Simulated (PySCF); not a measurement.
# CH5BF3: the cost of one run

Programs: PySCF 2.14.0. All values are calculated, for the isolated system unless a continuum is named. Atoms count from 0, parts from 1.

### 1 The system as given

10 atoms, charge -1, multiplicity 1; geometry: GFN1-xTB. Parts: 1 = atoms 0–4, `[BH4-]`, charge -1; 2 = atoms 5–9, `FC(F)F`, charge 0.

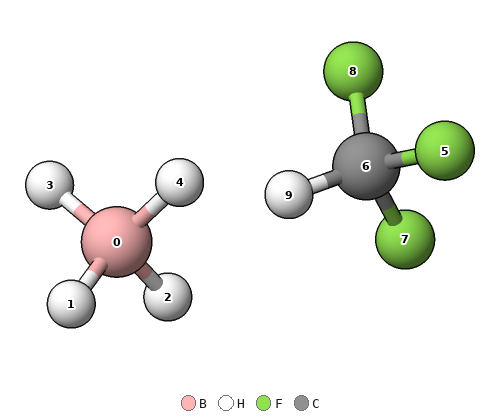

The starting geometry (boron pink, hydrogen white, fluorine green, carbon grey), atoms numbered.

### 2 Relaxing the molecule at PBE0-D3(BJ)/def2-SVP

The job: settings as JSON, then the geometry in Å.

```
{"job": {"xc": "PBE0", "basis": "def2-SVP", "d3": "d3bj", "grid": 2, "kind": "geom"}, "charge": -1, "multiplicity": 1, "parts": [{"atoms": "0-4", "charge": -1, "multiplicity": 1}, {"atoms": "5-9", "charge": 0, "multiplicity": 1}]}
B      0.099775    -0.084295    -0.010221
H      0.546493    -0.853492     0.823165
H      1.035832     0.345153    -0.688364
H     -0.696657    -0.652907    -0.737268
H     -0.470595     0.840975     0.571396
F      0.210423     4.080058    -0.218918
C      0.264802     3.134394    -1.168060
F      1.377031     3.357657    -1.881657
F     -0.777756     3.331281    -1.984291
H      0.259060     2.118072    -0.731049
```

On the command line:

```
$ OMP_NUM_THREADS=1 python cluster_run.py task.json out
```

This one command runs all jobs of the session in turn.

Q: Estimate the wall time and peak memory of this first job on 1 thread of Arm Neoverse N1, shared host.

About 20 s, with a peak of 0.5 GiB.
